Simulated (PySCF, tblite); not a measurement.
# C₃H₁₀GeSi: geometry, infrared bands and NMR shifts

Wanted: the infrared bands and NMR shifts of C₃H₁₀GeSi (`C=[C](C)[GeH2][SiH3]`), by calculation.

Computed with tblite 0.8.0 and PySCF 2.14.0, with density-fitted response routines of our own, on a single molecule in the gas phase. Atoms count from 0, in the outputs and in this text.

## (1) The molecule as given

15 atoms, charge 0, multiplicity 1; geometry from: force field or distance geometry start.

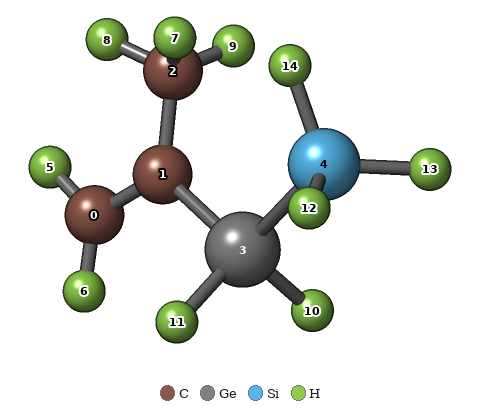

The starting geometry (carbon brown, germanium grey, silicon blue, hydrogen green), atoms numbered; sticks join atoms by distance.

## (2) Optimising the geometry with GFN2-xTB

Job settings and geometry (Å):

```
{"job": {"kind": "relax", "xc": "GFN2-xTB", "basis": "xTB"}, "charge": 0, "multiplicity": 1}
C     -2.074600    -1.065900     0.064800
C     -1.019200    -0.276200    -0.197100
C     -1.234200     1.159400    -0.273200
Ge     0.733200    -0.999900    -0.431000
Si     2.420300     0.527200    -0.317100
H     -3.074500    -0.581500     0.189200
H     -1.956600    -2.129300     0.135600
H     -0.510300     1.738400     0.345800
H     -2.249600     1.391800     0.170700
H     -1.300700     1.546800    -1.317000
H      0.775700    -1.798300    -1.779300
H      0.977500    -2.034600     0.718600
H      3.444500     0.060800     0.627800
H      3.129400     0.649900    -1.628700
H      1.934900     1.819300     0.163400
```

On the command line:

```
> OMP_NUM_THREADS=1 python probes_run.py task.json out
```

The driver reads the jobs from task.json and runs them one after another.

Output:

```text
step      E/eV     max force
  0    -411.48346    2.514
  1    -411.63895    1.542
  2    -411.69082    0.704
  3    -411.71435    0.429
  4    -411.74291    0.469
  5    -411.76257    0.501
  6    -411.77970    0.339
  7    -411.79016    0.274
  8    -411.79962    0.350
  9    -411.80680    0.261
 10    -411.81140    0.197
 11    -411.81410    0.099
 12    -411.81630    0.149
 13    -411.81843    0.123
 14    -411.82014    0.122
 15    -411.82121    0.072
 16    -411.82192    0.081
 17    -411.82256    0.066
 18    -411.82315    0.073
 19    -411.82373    0.068
 20    -411.82434    0.092
 21    -411.82495    0.082
 22    -411.82554    0.089
 23    -411.82607    0.065
 24    -411.82652    0.061
 25    -411.82692    0.067
 26    -411.82733    0.067
 27    -411.82782    0.072
 28    -411.82845    0.064
 29    -411.82912    0.081
 30    -411.82970    0.064
 31    -411.83020    0.075
 32    -411.83075    0.071
 33    -411.83146    0.067
 34    -411.83233    0.076
 35    -411.83312    0.069
 36    -411.83369    0.060
 37    -411.83415    0.056
 38    -411.83470    0.062
 39    -411.83524    0.054
 40    -411.83568    0.060
 41    -411.83605    0.064
 42    -411.83655    0.087
 43    -411.83732    0.101
 44    -411.83829    0.071
 45    -411.83911    0.075
 46    -411.83961    0.071
 47    -411.84006    0.107
 48    -411.84052    0.084
 49    -411.84139    0.029
 50    -411.84176    0.031
 51    -411.84206    0.036
 52    -411.84229    0.043
 53    -411.84269    0.049
 54    -411.84306    0.042
 55    -411.84337    0.073
 56    -411.84371    0.058
 57    -411.84403    0.041
 58    -411.84423    0.030
 59    -411.84456    0.035
 60    -411.84476    0.035
 61    -411.84499    0.052
 62    -411.84527    0.063
 63    -411.84559    0.057
 64    -411.84582    0.036
 65    -411.84595    0.028
 66    -411.84603    0.025
 67    -411.84610    0.021
 68    -411.84623    0.023
 69    -411.84641    0.035
 70    -411.84661    0.046
 71    -411.84684    0.049
 72    -411.84713    0.046
 73    -411.84748    0.041
 74    -411.84785    0.038
 75    -411.84820    0.043
 76    -411.84853    0.038
 77    -411.84879    0.047
 78    -411.84897    0.043
 79    -411.84922    0.038
 80    -411.85025    0.057
 81    -411.85143    0.088
 82    -411.85271    0.085
 83    -411.85361    0.065
 84    -411.85419    0.056
 85    -411.85465    0.060
 86    -411.85513    0.079
 87    -411.85569    0.078
 88    -411.85628    0.065
 89    -411.85673    0.125
 90    -411.85732    0.069
 91    -411.85802    0.064
 92    -411.85864    0.083
 93    -411.85924    0.088
 94    -411.85982    0.072
 95    -411.86067    0.064
 96    -411.86116    0.071
 97    -411.86211    0.076
 98    -411.86356    0.086
 99    -411.86476    0.070
100    -411.86574    0.048
101    -411.86625    0.046
102    -411.86645    0.048
103    -411.86673    0.049
104    -411.86701    0.047
105    -411.86773    0.061
106    -411.86919    0.128
107    -411.87131    0.173
108    -411.87411    0.169
109    -411.87328    0.284
110    -411.87749    0.111
111    -411.87831    0.073
112    -411.87914    0.083
113    -411.87963    0.054
114    -411.88018    0.049
115    -411.88059    0.051
116    -411.88120    0.068
117    -411.88179    0.111
118    -411.88256    0.130
119    -411.88335    0.086
120    -411.88401    0.080
121    -411.88447    0.054
122    -411.88478    0.078
123    -411.88499    0.037
124    -411.88516    0.032
125    -411.88531    0.032
126    -411.88546    0.039
127    -411.88564    0.043
128    -411.88580    0.023
129    -411.88592    0.020
130    -411.88600    0.029
131    -411.88607    0.026
132    -411.88613    0.026
133    -411.88619    0.017
134    -411.88622    0.013
135    -411.88624    0.011
136    -411.88625    0.010
```

Step by step: (not every step is listed)

| step | energy from step 0 (eV) | largest force (eV/Å) |
| --- | --- | --- |
| 0 | 0.0000 | 2.5139 |
| 1 | -0.1555 | 1.5417 |
| 2 | -0.2074 | 0.7036 |
| 3 | -0.2309 | 0.4286 |
| 4 | -0.2595 | 0.4694 |
| 5 | -0.2791 | 0.5009 |
| 6 | -0.2962 | 0.3390 |
| 7 | -0.3067 | 0.2743 |
| 8 | -0.3162 | 0.3496 |
| 20 | -0.3409 | 0.0921 |
| 32 | -0.3473 | 0.0714 |
| 44 | -0.3548 | 0.0706 |
| 56 | -0.3603 | 0.0581 |
| 68 | -0.3628 | 0.0234 |
| 80 | -0.3668 | 0.0570 |
| 92 | -0.3752 | 0.0828 |
| 104 | -0.3836 | 0.0470 |
| 116 | -0.3977 | 0.0677 |
| 128 | -0.4023 | 0.0230 |
| 131 | -0.4026 | 0.0260 |
| 132 | -0.4027 | 0.0257 |
| 133 | -0.4027 | 0.0171 |
| 134 | -0.4028 | 0.0132 |
| 135 | -0.4028 | 0.0112 |
| 136 | -0.4028 | 0.0100 |

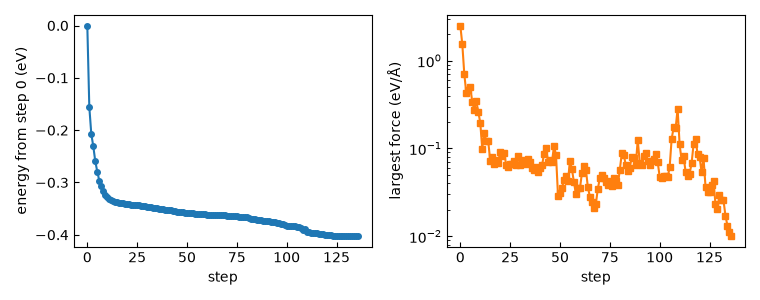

Energy and largest force along the relaxation.

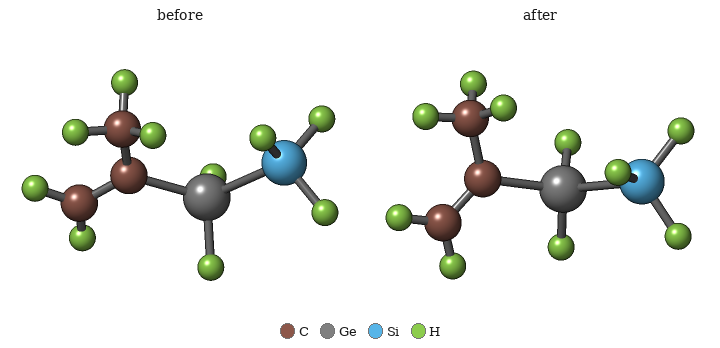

The geometry before (left) and after (right).

Close pairs (by a distance rule), those that changed most:

| bond | before (Å) | after (Å) | change (Å) |
| --- | --- | --- | --- |
| Ge3–Si4 | 2.278 | 2.343 | +0.064 |
| C1–Ge3 | 1.910 | 1.967 | +0.057 |
| Ge3–H11 | 1.566 | 1.511 | -0.054 |
| Ge3–H10 | 1.568 | 1.516 | -0.052 |
| C2–H8 | 1.132 | 1.089 | -0.044 |
| C1–C2 | 1.454 | 1.496 | +0.043 |
| C0–H5 | 1.118 | 1.081 | -0.037 |
| Si4–H13 | 1.496 | 1.463 | -0.033 |

The final coordinates are the input of the step that follows.

## (3) Infrared spectrum with GFN2-xTB

Job settings and geometry (Å):

```
{"job": {"kind": "ir", "xc": "GFN2-xTB", "basis": "xTB"}, "charge": 0, "multiplicity": 1}
C     -1.846341    -0.921177     0.647424
C     -1.061585    -0.248127    -0.179384
C     -1.452659     1.080887    -0.744364
Ge     0.715095    -0.908942    -0.705322
Si     2.502263     0.415203     0.030330
H     -2.815793    -0.555399     0.955978
H     -1.549072    -1.876992     1.049937
H     -0.709425     1.834611    -0.479441
H     -2.426424     1.403549    -0.380196
H     -1.485426     1.023238    -1.832843
H      0.678560    -1.032394    -2.215521
H      0.772789    -2.353067    -0.263129
H      3.426812    -0.357841     0.858161
H      3.245029     0.970010    -1.101493
H      2.001763     1.534432     0.832293
```

Output:

```text
mode    cm-1     km/mol
  1      -9.9      0.02
  2      39.6      0.03
  3      78.0      0.59
  4     129.7      0.38
  5     217.8      0.85
  6     308.6     13.02
  7     327.1     33.21
  8     355.8     20.83
  9     376.7      2.91
 10     473.3      8.70
 11     477.3     20.30
 12     541.9      1.26
 13     637.1     26.94
 14     646.3    454.66
 15     701.3    243.52
 16     785.2    210.33
 17     791.6    298.09
 18     792.6    186.71
 19     870.0    112.93
 20     896.3     43.87
 21     956.1      3.79
 22    1005.0      3.85
 23    1035.9      0.87
 24    1185.6      5.44
 25    1394.6      5.77
 26    1415.0      0.67
 27    1476.7      6.33
 28    1481.4      2.54
 29    1685.9      1.46
 30    1866.3    379.23
 31    1941.2    520.03
 32    2239.5    267.73
 33    2256.1    258.97
 34    2264.6    340.18
 35    2975.7     36.84
 36    2993.5     24.98
 37    3016.1     40.38
 38    3050.0     64.22
 39    3083.8     47.52
```

Which atoms move in the most intense modes:

| cm⁻¹ | km/mol | atoms |
| --- | --- | --- |
| 646 | 454.7 | H11 65 %, H10 11 % |
| 701 | 243.5 | H6 36 %, H5 30 %, H10 21 % |
| 792 | 298.1 | H13 42 %, H14 38 % |
| 1866 | 379.2 | H10 68 %, H11 31 % |
| 1941 | 520.0 | H11 67 %, H10 31 % |
| 2240 | 267.7 | H14 96 % |
| 2256 | 259.0 | H13 92 % |
| 2265 | 340.2 | H12 92 % |

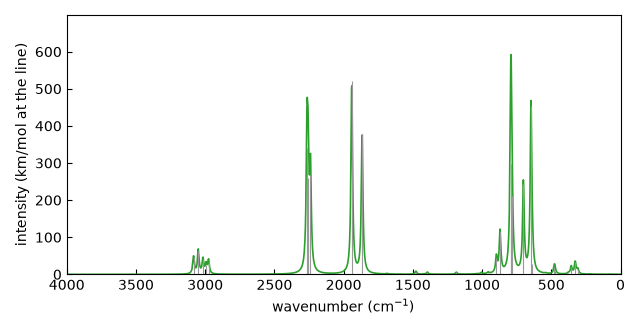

The infrared spectrum from these modes, unscaled. Lines are broadened to a width of 14 cm⁻¹ (Lorentzian).

## (4) Nuclear shieldings: PBE0/pcSseg-1

Same as in step 3 but for these lines:

```diff
@@ -1,2 +1,2 @@
-{"job": {"kind": "ir", "xc": "GFN2-xTB", "basis": "xTB"}, "charge": 0, "multiplicity": 1}
+{"job": {"kind": "nmr", "xc": "PBE0", "basis": "pcSseg-1"}, "charge": 0, "multiplicity": 1}
 C     -1.846341    -0.921177     0.647424
```

Method: GIAO PBE0/pcSseg-1 NMR shielding, non-relativistic, gas phase.

Output:

```text
coarse grid: 54088 points
cycle   1  E = -2485.9496267057  dE = -4.657e-01  |g| = 8.871e-01  |ddm| = 3.497e+00
cycle   2  E = -2485.9233230352  dE =  2.630e-02  |g| = 9.003e-01  |ddm| = 9.454e-01
cycle   3  E = -2486.0145221012  dE = -9.120e-02  |g| = 8.844e-02  |ddm| = 6.352e-01
cycle   4  E = -2486.0159140968  dE = -1.392e-03  |g| = 2.326e-02  |ddm| = 1.022e-01
cycle   5  E = -2486.0160502818  dE = -1.362e-04  |g| = 7.243e-03  |ddm| = 2.581e-02
cycle   6  E = -2486.0160617029  dE = -1.142e-05  |g| = 2.513e-03  |ddm| = 8.508e-03
cycle   7  E = -2486.0160633454  dE = -1.642e-06  |g| = 6.613e-04  |ddm| = 2.689e-03
final grid: 112312 points
cycle   8  E = -2486.0160725711  dE =  7.050e-08  |g| = 9.353e-04  |ddm| = 2.061e-03
cycle   9  E = -2486.0160722239  dE =  3.472e-07  |g| = 1.505e-03  |ddm| = 1.999e-03
cycle  10  E = -2486.0160727835  dE = -5.596e-07  |g| = 1.650e-04  |ddm| = 1.234e-03
cycle  11  E = -2486.0160727903  dE = -6.872e-09  |g| = 1.696e-05  |ddm| = 1.662e-04
cycle  12  E = -2486.0160727904  dE = -4.138e-11  |g| = 1.580e-06  |ddm| = 1.870e-05
converged SCF energy = -2486.0160727904

GIAO shielding tensors (ppm)
atom      isotropic    diamagn.    paramagn.     s11        s22        s33       span
  0 C       54.162     253.347    -199.185    -56.227     79.532    139.182    195.409
  1 C       34.115     264.868    -230.753    -77.271     14.287    165.329    242.600
  2 C      158.086     247.348     -89.262    142.240    145.858    186.160     43.921
  3 Ge    1577.920    2757.796   -1179.876   1463.189   1552.617   1717.954    254.765
  4 Si     463.279     879.910    -416.631    453.226    460.800    475.809     22.584
  5 H       25.692      31.089      -5.396     22.301     24.919     29.857      7.556
  6 H       26.122      32.309      -6.187     22.740     23.758     31.870      9.131
  7 H       29.616      30.996      -1.380     24.707     30.176     33.965      9.258
  8 H       29.671      30.254      -0.582     25.939     27.581     35.494      9.555
  9 H       29.601      29.696      -0.095     25.382     28.608     34.812      9.430
 10 H       27.650      30.213      -2.564     21.484     22.687     38.778     17.295
 11 H       27.772      30.813      -3.041     21.140     23.031     39.147     18.007
 12 H       28.147      28.309      -0.162     24.183     25.805     34.454     10.271
 13 H       28.109      28.241      -0.132     24.277     25.733     34.317     10.040
 14 H       28.190      28.784      -0.594     24.115     26.906     33.548      9.432
```

Run time: 42 s. Hardware: 1 thread of Arm Neoverse N1, shared host; peak memory 0.7 GiB.

The references, computed at this level on geometries of the same kind, shield at (ppm): 1H TMS 31.72, 13C TMS 186.9, 29Si TMS 349.2, 73Ge GeMe4 1331. Their shielding less the atom's gives the shift. The references are single molecules in the gas phase. Atoms listed in one row are averaged.

| atoms | environment | σ (ppm) | δ (ppm) |
| --- | --- | --- | --- |
| C1 | fully substituted alkene carbon | 34.1 | 152.8 |
| C0 | terminal =CH2 carbon | 54.2 | 132.8 |
| C2 | allylic methyl carbon | 158.1 | 28.8 |
| H5 | hydrogen on a terminal =CH2 carbon | 25.69 | 6.02 |
| H6 | hydrogen on a terminal =CH2 carbon | 26.12 | 5.59 |
| H10, H11 | hydrogen on a germanium bonded to C, Si | 27.71 | 4.01 |
| H12, H13, H14 | hydrogen on a silicon bonded to Ge | 28.15 | 3.57 |
| H7, H8, H9 | hydrogen on an allylic methyl carbon | 29.63 | 2.09 |
| Ge3 | germanium bonded to C, Si, 2 H | 1578 | -247 |
| Si4 | silicon bonded to Ge, 3 H | 463.3 | -114.1 |

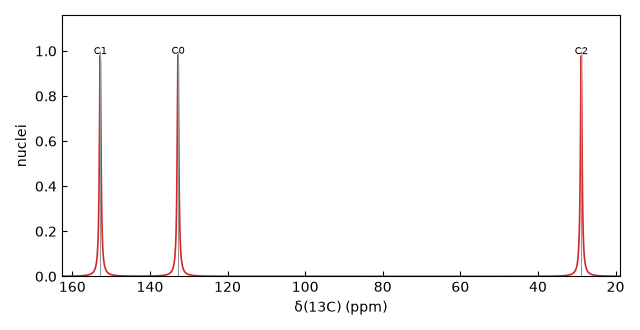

13C lines at the computed shifts, without couplings. Lines are broadened to a width of 0.50 ppm (Lorentzian).

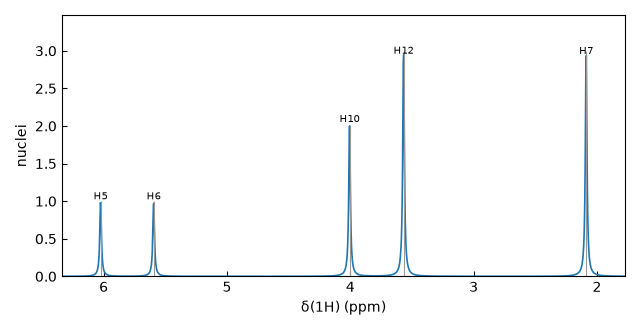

1H lines at the computed shifts, without couplings. Lines are broadened to a width of 0.02 ppm (Lorentzian).

Charges from the same density, by scheme (e):

| atoms | Mulliken | IAO | Hirshfeld | ESP fit |
| --- | --- | --- | --- | --- |
| C0 | -0.07 | -0.31 | -0.11 | -0.57 |
| C1 | -0.65 | -0.18 | -0.07 | 0.20 |
| C2 | -0.17 | -0.42 | -0.12 | -0.48 |
| Ge3 | 0.11 | 0.33 | 0.23 | 0.10 |
| Si4 | 0.37 | 0.30 | 0.22 | 0.28 |

ESP fit charges:

C0 -0.57; C1 0.20; C2 -0.48; Ge3 0.10; Si4 0.28; H5 0.21; H6 0.19; H7 0.14; H8 0.15; H9 0.14; H10 -0.06; H11 -0.06; H12 -0.08; H13 -0.08; H14 -0.08

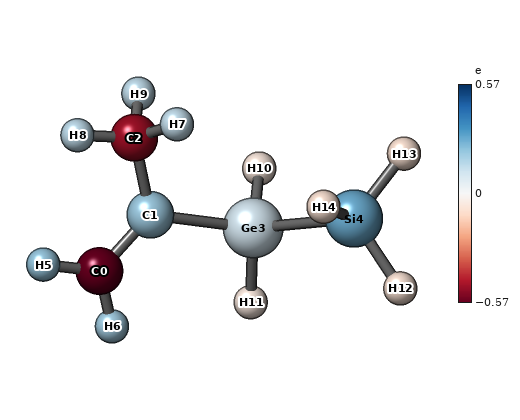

ESP fit charges, as colours on the atoms.

Mayer bond orders: C0–C1 1.97, C1–C2 1.04, C1–Ge3 0.83, Ge3–Si4 0.89.

## (5) Results

| quantity | value |
| --- | --- |
| strongest single infrared mode (GFN2-xTB) | 1941 cm⁻¹, 520 km/mol |
| zero-point energy (GFN2-xTB) | 66.9 kcal/mol |
| 13C shifts against TMS (PBE0/pcSseg-1) | 152.8, 132.8, 28.8 ppm |
| 1H shifts against TMS (PBE0/pcSseg-1, means over atoms taken as alike) | 6.02, 5.59, 4.01, 3.57, 2.09 ppm |
| 73Ge shifts against GeMe4 (PBE0/pcSseg-1) | -247 ppm |
| 29Si shifts against TMS (PBE0/pcSseg-1) | -114.1 ppm |

What this shows: Relaxing lowered the energy by 0.403 eV in 136 steps; the close pair that moved most is Ge3–Si4, from 2.278 to 2.343 Å. The lowest mode is slightly imaginary (10i cm⁻¹), a soft motion within the noise of the Hessian, so the minimum is not strictly shown. The strongest single mode, at 1941 cm⁻¹, moves mainly H11. Unscaled tight-binding wavenumbers are off by several per cent, some by more. Its intensities can rank the bands wrongly. The most deshielded carbon is C1 (fully substituted alkene carbon), at 152.8 ppm: the olefinic region. Spin-orbit coupling is left out, which matters for shieldings and couplings at and beside the heavy atoms.
